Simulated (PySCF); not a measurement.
C4H11F2NSi

Input file:

```
{"job": {"kind": "nmr", "xc": "PBE0", "basis": "pcSseg-1"}, "charge": 0, "multiplicity": 1}
C      3.222433     0.453265    -0.793320
N      1.983408     0.465762    -0.056871
Si     0.640148    -0.511447    -0.451925
C     -0.626724    -0.101943     0.934630
F     -0.628501     1.252816     1.233914
C     -2.058515    -0.518178     0.611728
C     -2.696837     0.298913    -0.496372
F     -2.018472    -1.852019     0.240727
H      3.011634     0.188412    -1.826095
H      3.934747    -0.276094    -0.394140
H      3.688511     1.439534    -0.772048
H      2.095149     0.824361     0.879178
H      0.184065    -0.102898    -1.783065
H      0.829112    -1.968312    -0.410695
H     -0.325994    -0.599795     1.864735
H     -2.685780    -0.479850     1.514217
H     -3.723799    -0.023090    -0.651031
H     -2.145619     0.172628    -1.422905
H     -2.688772     1.347186    -0.212960
```

Run with:

```sh
OMP_NUM_THREADS=1 python probes_run.py task.json out
```

Geometry: GFN2-xTB.

Theory: PBE0/pcSseg-1, SCF density, gas phase, non-relativistic in PySCF 2.14.0.

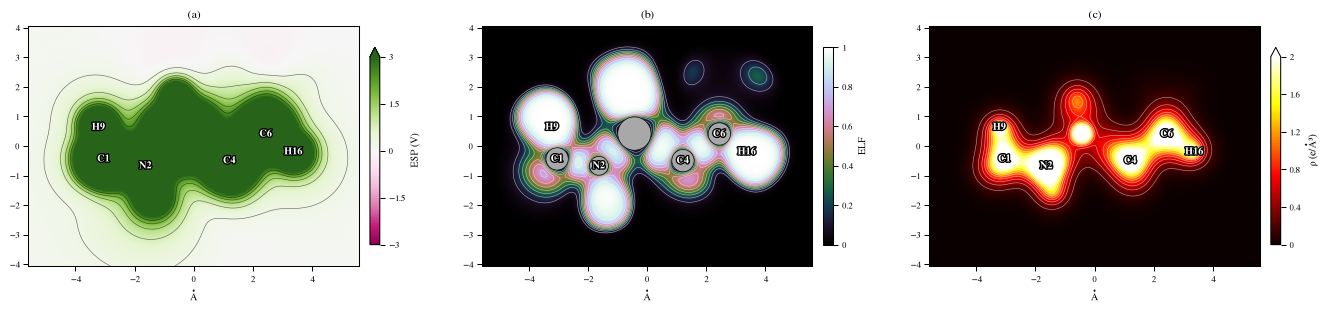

Figure 1. (a) electrostatic potential; (b) ELF; (c) total electron density on the plane of atoms C4, C6 and H16. Grey discs cover the atomic cores in the ELF map.

Q: Describe what can be read from this map.

A:
- The section cuts through C, N and H sites.
- C–N (1.44 Å): the density is about 1.9 e/Å³ at the midpoint; the ELF peaks at about 0.95 between the atoms: a covalent bond.
- C–C (1.53 Å): ρ is about 1.7 e/Å³ halfway; the ELF peaks at about 0.95 between the atoms, as expected for localised, covalent bonding.
- C–H (1.09 Å): ρ at the midpoint is about 2 e/Å³; the ELF climbs to about 1 towards the hydrogen, as it does in any bond to H; a covalent bond by its length.
- The potential has no marked negative region in this plane.

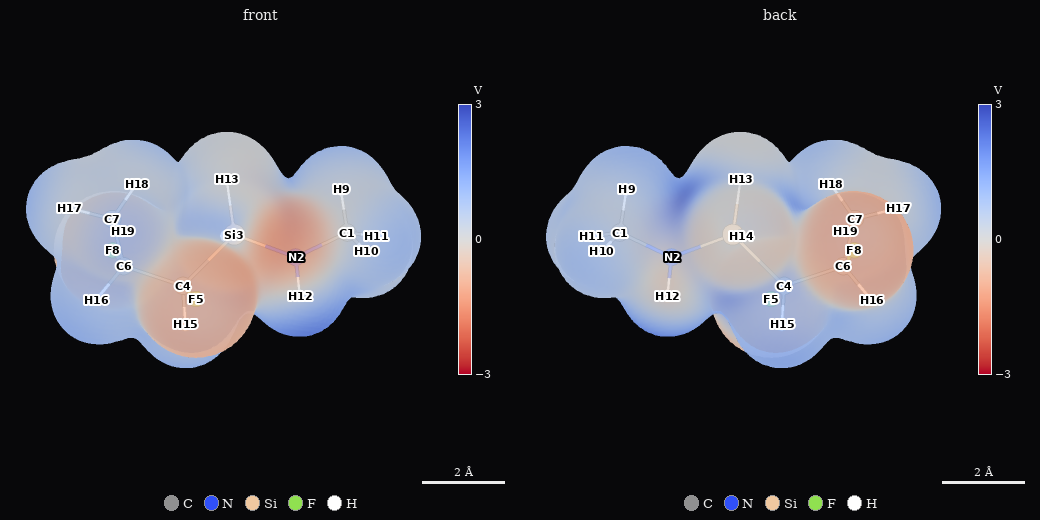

Figure 2. The molecular electrostatic potential painted on the density surface at 0.004 e/bohr³, seen from the front and from behind; the colour scale runs from red (negative) to blue (positive).

Q: Which sites attract a positive test charge, and which a negative one?

A: A positive charge is drawn to the negative regions and a negative charge to the positive ones. The most negative region (about −1.4 V, or −32 kcal/mol for a unit charge) lies over N2, the most positive (about +2.0 V, or +46 kcal/mol for a unit charge) over Si3 and H12. N2 is a likely acceptor of a hydrogen bond.

Q: What dipole moment does the calculation give?

A: Its dipole moment is 1.08 D.

Cost: the PBE0/pcSseg-1 NMR shielding run behind this (19 atoms in its input) needed 1.9 min of wall time on one thread of Intel Xeon at 2.5 GHz, with a peak memory of 0.87 GiB. The host was shared with other jobs, which can slow a run.
